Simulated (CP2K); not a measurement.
# BLYP-D3(BJ)/DZVP-MOLOPT-SR-GTH (core potential) run of C2H4GaN (SMILES N=C=[CH][GaH2])

What is the vertical singlet–triplet gap of C2H4GaN at BLYP-D3(BJ)/DZVP-MOLOPT-SR-GTH (core potential)? 

The calculation is run with CP2K 2026.2.

2 further runs of the same task are left out: 2 set aside as unsound or not needed.

## Step 1: The system as given

C2H4GaN has 8 atoms, charge 0, and is taken as a singlet. As SMILES, `N=C=[CH][GaH2]`. The coordinates come from a PBE0-D4/def2-TZVP relaxation.

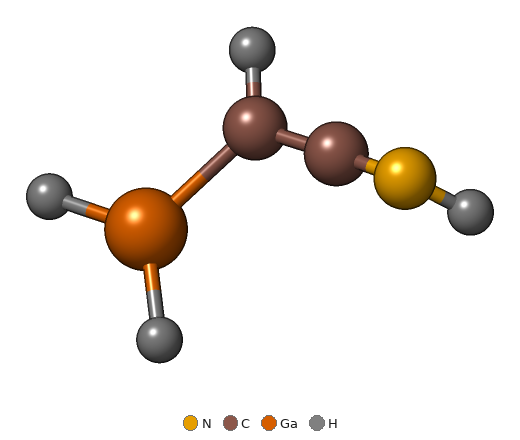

The structure, seen from a chosen angle (nitrogen amber, carbon brown, gallium orange, hydrogen grey).

## Step 2: The energy at BLYP-D3(BJ)/DZVP-MOLOPT-SR-GTH (core potential)

File run.inp:

```
&global
  project run
  run_type ENERGY
  print_level MEDIUM
&end global
&force_eval
  method QUICKSTEP
  &dft
    basis_set_file_name BASIS_MOLOPT
    potential_file_name GTH_POTENTIALS
    &qs
      method GPW
      eps_default 1.0E-10
    &end qs
    &mgrid
      cutoff 400
      rel_cutoff 50
      ngrids 4
    &end mgrid
    &poisson
      periodic NONE
      poisson_solver MULTIPOLE
    &end poisson
    &scf
      scf_guess ATOMIC
      eps_scf 1.0E-06
      max_scf 100
      added_mos 3
      &diagonalization
        algorithm STANDARD
      &end diagonalization
      &mixing
        method BROYDEN_MIXING
        alpha 0.3
        nbuffer 8
      &end mixing
    &end scf
    &xc
      &xc_functional BLYP
      &end xc_functional
      &vdw_potential
        potential_type PAIR_POTENTIAL
        &pair_potential
          type DFTD3(BJ)
          parameter_file_name dftd3.dat
          reference_functional BLYP
          r_cutoff 15
        &end pair_potential
      &end vdw_potential
    &end xc
    &print
      &moments
        periodic F
        reference COM
        max_moment 1
      &end moments
      &mo ON
        energies T
        occupation_numbers T
        ndigits 6
        &each
          qs_scf 0
        &end each
        add_last NUMERIC
      &end mo
      &hirshfeld OFF
      &end hirshfeld
    &end print
  &end dft
  &subsys
    &cell
      abc 9.2 12.6 9.9
      periodic NONE
    &end cell
    &coord
      N      0.336900     2.061700    -0.854600
      C      0.365600     1.114900    -0.096000
      C      0.472300     0.025700     0.622800
      Ga    -0.381300    -1.593600     0.007200
      H     -0.411400     2.740600    -0.770200
      H      1.040500     0.073900     1.545200
      H     -0.231900    -2.886400     0.876300
      H     -1.190600    -1.536800    -1.330700
    &end coord
    &topology
      &center_coordinates
      &end center_coordinates
    &end topology
    &kind N
      basis_set DZVP-MOLOPT-SR-GTH-q5
      potential GTH-BLYP-q5
    &end kind
    &kind C
      basis_set DZVP-MOLOPT-SR-GTH-q4
      potential GTH-BLYP-q4
    &end kind
    &kind Ga
      basis_set DZVP-MOLOPT-SR-GTH-q13
      potential GTH-BLYP-q13
    &end kind
    &kind H
      basis_set DZVP-MOLOPT-SR-GTH-q1
      potential GTH-BLYP-q1
    &end kind
  &end subsys
&end force_eval
```

On the command line:

```console
OMP_NUM_THREADS=1 cp2k.psmp run.inp > run.out
```

Standard output:

```text
CP2K| version string:                                       CP2K version 2026.2
[...]
 GLOBAL| Method name                                                        CP2K
[...]
 GLOBAL| Run type                                                         ENERGY
[...]
 DFT| Spin restricted Kohn-Sham (RKS) calculation                            RKS
 DFT| Multiplicity                                                             1
[...]
 DFT| Charge                                                                   0
[...]
 FUNCTIONAL| BECKE88:
 FUNCTIONAL| LYP:
[...]
 QS| Method:                                                                 GPW
[...]
 QS| Density cutoff [a.u.]:                                                200.0
[...]
 QS| Relative density cutoff [a.u.]:                                        25.0
[...]
                             - Atoms:                                          8
[...]
                             - Spherical basis functions:                     84
[...]
 Number of electrons:                                                         30
[...]
     1 NoMix/Diag. 0.30E+00    1.0     1.02556997       -97.2205078634 -9.72E+01
[...]
    21 Broy./Diag. 0.30E+00    1.4     0.00000062       -97.9637209660 -4.10E-07
  *** SCF run converged in    21 steps ***
[...]
  Overlap energy of the core charge distribution:               0.00000383823795
  Self energy of the core charge distribution:               -154.56919631666830
  Core Hamiltonian energy:                                     46.94478076601368
  Hartree energy:                                              27.11059939667032
  Exchange-correlation energy:                                -17.43848755653558
  Dispersion energy:                                           -0.01142109375364
  Total energy:                                               -97.96372096603557
[...]
                     Mulliken Population Analysis
 #  Atom  Element  Kind  Atomic population                           Net charge
       1     N        1          5.299262                             -0.299262
       2     C        2          3.699236                              0.300764
       3     C        2          4.192654                             -0.192654
       4     Ga       3         13.158938                             -0.158938
       5     H        4          0.878938                              0.121062
       6     H        4          0.944965                              0.055035
       7     H        4          0.913733                              0.086267
       8     H        4          0.912275                              0.087725
 # Total charge                             30.000000                 -0.000000
[...]
  Dipole moment [Debye]
    X= -0.8054305E+00 Y=  0.7892365E+00 Z=  0.8897903E+00  Total=      1.4364328
 ENERGY| Total FORCE_EVAL ( QS ) energy [hartree]            -97.963720966035567
[...]
```

Wall time 31 s (1 thread of Arm Neoverse V2, shared host); peak memory 1.7 GiB.

## Step 3: The triplet at the same level

File run.inp:

```
&GLOBAL
   PROJECT_NAME run
   RUN_TYPE ENERGY
   PRINT_LEVEL MEDIUM
&END GLOBAL

&FORCE_EVAL
   METHOD QUICKSTEP
   &DFT
      BASIS_SET_FILE_NAME BASIS_MOLOPT
      POTENTIAL_FILE_NAME GTH_POTENTIALS
      MULTIPLICITY 3
      UNRESTRICTED_KOHN_SHAM T
      &QS
         METHOD GPW
         EPS_DEFAULT 1.0E-10
      &END QS
      # plane-wave cutoff in Ry
      &MGRID
         CUTOFF 400
         REL_CUTOFF 50
         NGRIDS 4
      &END MGRID
      &POISSON
         PERIODIC NONE
         POISSON_SOLVER MULTIPOLE
      &END POISSON
      &SCF
         SCF_GUESS ATOMIC
         EPS_SCF 1.0E-05
         MAX_SCF 40
         &OT
            MINIMIZER DIIS
            PRECONDITIONER FULL_ALL
         &END OT
         &OUTER_SCF
            EPS_SCF 1.0E-05
            MAX_SCF 2
         &END OUTER_SCF
      &END SCF
      # exchange and correlation
      &XC
         &XC_FUNCTIONAL BLYP
         &END XC_FUNCTIONAL
         &VDW_POTENTIAL
            POTENTIAL_TYPE PAIR_POTENTIAL
            &PAIR_POTENTIAL
               TYPE DFTD3(BJ)
               PARAMETER_FILE_NAME dftd3.dat
               REFERENCE_FUNCTIONAL BLYP
               R_CUTOFF 15
            &END PAIR_POTENTIAL
         &END VDW_POTENTIAL
      &END XC
      # extra output
      &PRINT
         &MOMENTS
            PERIODIC F
            REFERENCE COM
            MAX_MOMENT 1
         &END MOMENTS
         &MO_CUBES
            NLUMO 2
            NHOMO -1
            WRITE_CUBE F
         &END MO_CUBES
         &HIRSHFELD OFF
         &END HIRSHFELD
      &END PRINT
   &END DFT
   &SUBSYS
      &CELL
         ABC 9.2 12.6 9.9
         PERIODIC NONE
      &END CELL
      &COORD
         N      0.336900     2.061700    -0.854600
         C      0.365600     1.114900    -0.096000
         C      0.472300     0.025700     0.622800
         Ga    -0.381300    -1.593600     0.007200
         H     -0.411400     2.740600    -0.770200
         H      1.040500     0.073900     1.545200
         H     -0.231900    -2.886400     0.876300
         H     -1.190600    -1.536800    -1.330700
      &END COORD
      &TOPOLOGY
         &CENTER_COORDINATES
         &END CENTER_COORDINATES
      &END TOPOLOGY
      &KIND N
         BASIS_SET DZVP-MOLOPT-SR-GTH-q5
         POTENTIAL GTH-BLYP-q5
      &END KIND
      &KIND C
         BASIS_SET DZVP-MOLOPT-SR-GTH-q4
         POTENTIAL GTH-BLYP-q4
      &END KIND
      &KIND Ga
         BASIS_SET DZVP-MOLOPT-SR-GTH-q13
         POTENTIAL GTH-BLYP-q13
      &END KIND
      &KIND H
         BASIS_SET DZVP-MOLOPT-SR-GTH-q1
         POTENTIAL GTH-BLYP-q1
      &END KIND
   &END SUBSYS
&END FORCE_EVAL
```

On the command line:

```console
OMP_NUM_THREADS=1 cp2k.psmp run.inp > run.out
```

Standard output (excerpt; [...] marks lines left out):

```text
CP2K| version string:                                       CP2K version 2026.2
[...]
 GLOBAL| Method name                                                        CP2K
[...]
 GLOBAL| Run type                                                         ENERGY
[...]
 DFT| Spin unrestricted (spin-polarized) Kohn-Sham calculation               UKS
 DFT| Multiplicity                                                             3
[...]
 DFT| Charge                                                                   0
[...]
 FUNCTIONAL| BECKE88:
 FUNCTIONAL| LYP:
[...]
 QS| Method:                                                                 GPW
[...]
 QS| Density cutoff [a.u.]:                                                200.0
[...]
 QS| Relative density cutoff [a.u.]:                                        25.0
[...]
                             - Atoms:                                          8
[...]
                             - Spherical basis functions:                     84
[...]
 Number of electrons:                                                         16
[...]
     1 OT DIIS     0.15E+00    2.1     0.12597796       -94.0362291534 -9.40E+01
[...]
    10 OT DIIS     0.15E+00    2.4     0.00000583       -97.8261032539 -1.37E-07
  *** SCF run converged in    10 steps ***
[...]
  Overlap energy of the core charge distribution:               0.00000383823795
  Self energy of the core charge distribution:               -154.56919631666830
  Core Hamiltonian energy:                                     47.05883232550227
  Hartree energy:                                              27.11864339170890
  Exchange-correlation energy:                                -17.42296539888311
  Dispersion energy:                                           -0.01142109375364
  Total energy:                                               -97.82610325385593
[...]
                     Mulliken Population Analysis
 #  Atom  Element  Kind  Atomic population (alpha,beta) Net charge  Spin moment
       1     N        1         2.757411     2.477740    -0.235150     0.279671
       2     C        2         2.040838     1.624610     0.334552     0.416228
       3     C        2         2.381636     1.701193    -0.082829     0.680443
[...]
  Dipole moment [Debye]
    X=  0.4994226E+00 Y=  0.3688132E+01 Z=  0.1144718E+01  Total=      3.8938565
[...]
 HOMO - LUMO gap [eV] :    0.598650
 ENERGY| Total FORCE_EVAL ( QS ) energy [hartree]            -97.826103253855933
[...]
```

It took 2 min on 1 thread of Arm Neoverse V2, shared host; peak memory 1.2 GiB.

## Step 4: Outcome

At BLYP-D3(BJ)/DZVP-MOLOPT-SR-GTH (core potential):

```
                                        quantity          value
                           singlet: total energy   -97.96372 Eh
                          singlet: dipole moment         1.44 D
                            singlet: HOMO energy       -5.79 eV
                            singlet: LUMO energy       -2.14 eV
                          singlet: HOMO–LUMO gap        3.65 eV
                      singlet: dispersion energy  -29.99 kJ/mol
                           triplet: total energy   -97.82610 Eh
                          triplet: dipole moment         3.89 D
     triplet: HOMO energy (highest over α and β)       -2.46 eV
                      triplet: dispersion energy  -29.99 kJ/mol
                                   triplet: ⟨S²⟩          2.005
vertical energy of the triplet above the singlet       3.745 eV
```

In words: At this shape the triplet lies 3.74 eV (361 kJ/mol) above the singlet.
